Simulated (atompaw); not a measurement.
**Tm: pseudopotential generation**

Thulium (Tm, Z = 69), core [Kr] 4d10, reference valence 4f13 5s2 5p6 5d0 6s1.5 6p0.5, valence charge 23. Computed at this level: PAW (atompaw) potential, PBE, scalar-relativistic, made with atompaw 4.2.0.5.

**Input**
```
Tm 69
GGA-PBE scalarrelativistic loggrid 2001 logderivrange -6 5 276
6 6 5 4 0 0
6 0 1.5
6 1 0.5
5 2 0
4 3 13
0 0 0
c
c
c
c
v
v
c
c
c
v
v
c
c
v
v
3
2.50 2.40 2.35 2.02
n
n
y
0.85
n
y
0.25
n
custom polynom vanderbiltortho sinc
4 0 troulliermartins
2.30
2.50
2.20
2.50
2.50
2.50
1.10
1.10
```

The lines that ask for output files, and the closing END, are left off the end of the input.

Launched with:
```bash
atompaw < Tm.input > Tm.log
```

**The program's output**
```
 Completed calculations for Tm (AE)

 Exchange-correlation type: GGA, Perdew-Burke-Ernzerhof

 Radial integration grid is logarithmic
 r0 =   9.8597753E-05 h =   6.8032450E-03   n =      2001 rmax =   8.0000000E+01

 Scalar relativistic calculation

 AEatom converged in  67 iterations
   nz     =  69.00
   delta  =       3.059868151823E-15

 All Electron Orbital energies:
  n  l      occupancy      energy
  1  0      2.0000000E+00 -4.3579304E+03
  2  0      2.0000000E+00 -7.3529073E+02
  3  0      2.0000000E+00 -1.6529707E+02
  4  0      2.0000000E+00 -3.2607803E+01
  5  0      2.0000000E+00 -3.9837663E+00
  6  0      1.5000000E+00 -3.1881856E-01
  2  1      6.0000000E+00 -6.4915763E+02
  3  1      6.0000000E+00 -1.3921995E+02
  4  1      6.0000000E+00 -2.4041244E+01
  5  1      6.0000000E+00 -2.0374994E+00
  6  1      5.0000000E-01 -1.0858039E-01
  3  2      1.0000000E+01 -1.0705041E+02
  4  2      1.0000000E+01 -1.2671115E+01
  5  2      0.0000000E+00 -9.8494130E-02
  4  3      1.3000000E+01 -2.8588768E-01

 Total energy
   Total                    :   -27134.83589405599560

 ---
 Completed calculations for Tm (SC)

 Exchange-correlation type: GGA, Perdew-Burke-Ernzerhof

 Radial integration grid is logarithmic
 r0 =   9.8597753E-05 h =   6.8032450E-03   n =      2001 rmax =   8.0000000E+01

 Scalar relativistic calculation

 SCatom converged in   4 iterations
   nz     =  69.00
   delta  =       1.091924972330E-15

 Valence Electron Orbital energies:
  n  l      occupancy      energy
   5  0      2.0000000E+00 -3.9837663E+00
   6  0      1.5000000E+00 -3.1881856E-01
   5  1      6.0000000E+00 -2.0374994E+00
   6  1      5.0000000E-01 -1.0858039E-01
   5  2      0.0000000E+00 -9.8494131E-02
   4  3      1.3000000E+01 -2.8588768E-01

 Total energy
   Total                    :   -27134.83589405577732
   Valence                  :     -946.48501911962455

 PAW parameters:
       lmax =            3
         rc =    2.5071254268842398
        irc =         1492
   rc_shape =    2.4068425426226909
    rc_vloc =    2.3582154331604674
    rc_core =    2.0303882293400348
   Vloc: Norm-conserving Troullier-Martins with l= 4;e=   0.0000E+00
   Projector type: polynomial pseudization + Vanderbilt ortho.
   Sinc^2 compensation charge shape zeroed at   2.4068E+00

 Number of basis functions     8
 No.   n  nodes  l      Energy         Cp coeff         Occ
  1    5    4    0   -0.3983766E+01  0.9380650E+00  0.2000000E+01
  2    6    5    0   -0.3188186E+00  0.1267276E+02  0.1500000E+01
  3    5    3    1   -0.2037499E+01  0.1558764E+01  0.6000000E+01
  4    6    4    1   -0.1085804E+00  0.6392419E+02  0.5000000E+00
  5    5    2    2   -0.9849413E-01  0.3259436E+02  0.0000000E+00
  6  999    3    2    0.8500000E+00  0.6703896E+00  0.0000000E+00
  7    4    0    3   -0.2858877E+00  0.2635650E+03  0.1300000E+02
  8  999    1    3    0.2500000E+00  0.4466059E+03  0.0000000E+00

 Eigenvalues of overlap operator (in the basis of projectors):
    1        1.47096508E-01
    2        8.20340619E-01
    3        1.00105560E+00
    4        2.59988346E+00
    5        5.05950967E+01
    6        5.45706285E+02
    7        2.08019059E+03
    8        5.02081610E+04

 Orbital leakage outside PAW augmentation regions
   orb  is_core?  %out_of_sphere
   1 0    T           0.00
   2 0    T          -0.00
   3 0    T           0.00
   4 0    T           0.00
   5 0    F           0.85
   6 0    F          86.37
   2 1    T           0.00
   3 1    T           0.00
   4 1    T           0.00
   5 1    F           4.53
   6 1    F          96.84
   3 2    T           0.00
   4 2    T           0.00
   5 2    F          63.49
   4 3    F           1.40

 Summary of PAW energies
   Total valence energy     :   -946.48498773335268
   Smooth energy            :     87.02702065990496
   One center               :  -1033.51200839325770
   Smooth kinetic           :    136.41641573630676
   Vloc energy              :    -32.35304342668046
   Smooth exch-corr         :    -19.83569735149937
   One-center xc            :   -550.38875850668558
```

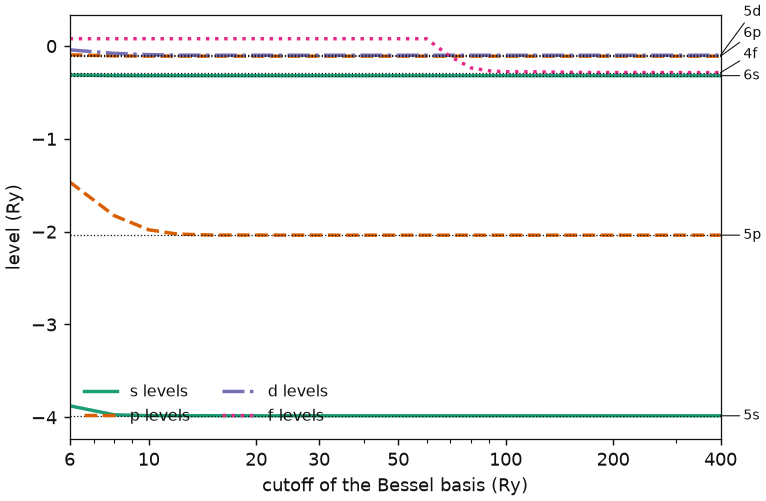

**Figure 1.** The pseudo-atom Hamiltonian at the reference potential is diagonalised in spherical Bessel functions (20 bohr box) up to the cutoff. Curves: the lowest levels of each channel that holds a bound state. Dotted lines: the all-electron valence levels.

- Ghost states: no ghost state below the valence levels in the s, p, d, f channels. The curves of the valence states settle on the dotted lines.
- All-electron valence levels: 5s: -4.0 Ry; 6s: -0.32 Ry; 5p: -2.04 Ry; 6p: -0.11 Ry; 5d: -0.10 Ry; 4f: -0.29 Ry.

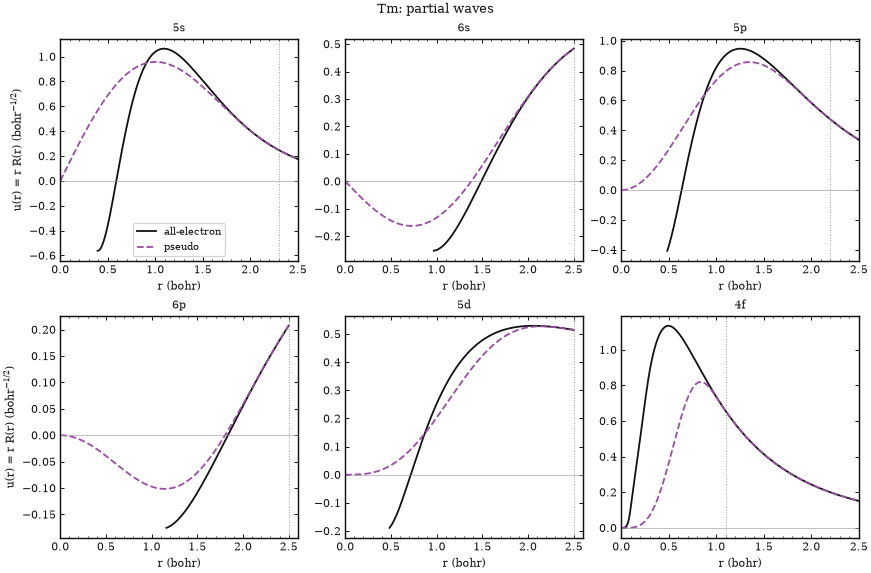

**Figure 2.** Partial waves u(r) = r R(r), all-electron (solid) and pseudo (dashed). Dotted lines mark the matching radii. The innermost oscillations of some all-electron curves aren't drawn. Pseudo-waves: 5s has no node; 6s has a node at about 1.4 bohr; 5p has no node; 6p has a node at about 1.8 bohr; 5d has no node; 4f has no node. A node in 6s and 6p is allowed, since a lower shell of the same l is also in the valence.

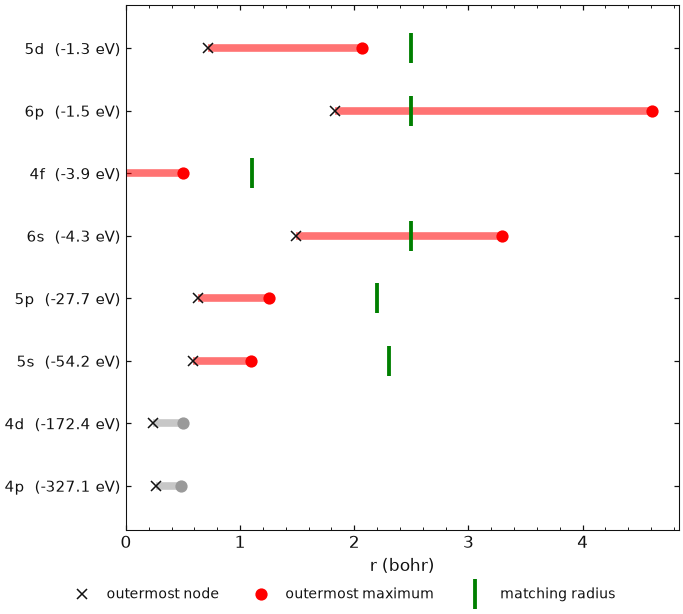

**Figure 3.** Outer shells of the all-electron reference atom: each bar runs from the outermost node (or the nucleus) to the outermost maximum of u(r); the tick is the radius chosen for the pseudo-wave. Shells without a tick have no pseudo-wave of their own. Levels, nodes and maxima are from ld1.x, scalar-relativistic.

- Radii against the shells: 5s: 2.30 bohr, outside the maximum; 5p: 2.20 bohr, outside the maximum; 6s: 2.50 bohr, between node and maximum; 4f: 1.10 bohr, outside the maximum; 6p: 2.50 bohr, between node and maximum; 5d: 2.50 bohr, outside the maximum.

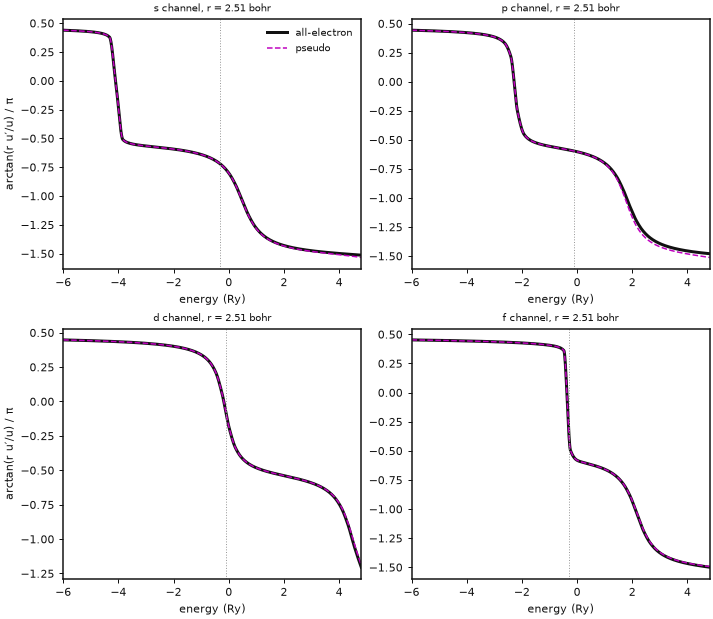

**Figure 4.** Unwrapped phase arctan(r u′/u) in units of π against energy, all-electron (solid) and pseudo (dashed); the pseudo phase is matched to the all-electron one at the reference energy. Here u = r R(r). A near-vertical step is a level narrower than the spacing of the points behind the curves. The dotted line marks the reference energy of the channel.

- Ghost states: the plot shows none: the two phases stay within 0.15 rad of each other in all channels drawn. The separate test gives: no ghost state below the valence levels in the s, p, d, f channels.
- First channel to depart above its reference energy: the p channel: its phase error passes 0.05 rad 1.5 Ry above its reference energy, against 4.5 Ry for d.
- Range over which the phases agree within 0.05 rad: s: up to about 4.5 Ry; p: up to about 1.4 Ry; d: up to about 4.4 Ry; f: over the whole range drawn.

**Results in brief**

- outcome: generated
- cutoffs needed: 180 Ry and over 300 Ry (the cutoffs, on a coarse ladder, from which the occupation-weighted sum of valence levels, in a spherical-Bessel basis at the reference potential, stays within 10 and 1 mRy of its value at 400 Ry); ghost states and empty shells don't enter this sum
- ghost test: no ghost state below the valence levels in the s, p, d, f channels (spherical-Bessel basis up to 400 Ry, 20 bohr box)
- lowest eigenvalue of the overlap operator S in a Bessel basis (separate test): 0.73 (s channel)
- overlap eigenvalues printed by atompaw (projector basis): 0.147, 0.82, 1, 2.6, 50.6, 546, 2.08e+03, 5.02e+04
- share of each valence orbital outside the PAW sphere: 5s 1 %, 6s 86 %, 5p 5 %, 6p 97 %, 5d 63 %, 4f 1 %
- range over which the phases arctan(r u′/u) at the test radius agree within 0.05 rad (a looser test near the poles than one of phase shifts): s: up to about 4.5 Ry; p: up to about 1.4 Ry; d: up to about 4.4 Ry; f: over the whole range computed
- valence energy, all-electron and PAW: −946.4850 and −946.4850 Ry
- hardware: 1 CPU thread, shared host
- wall time: 43 s
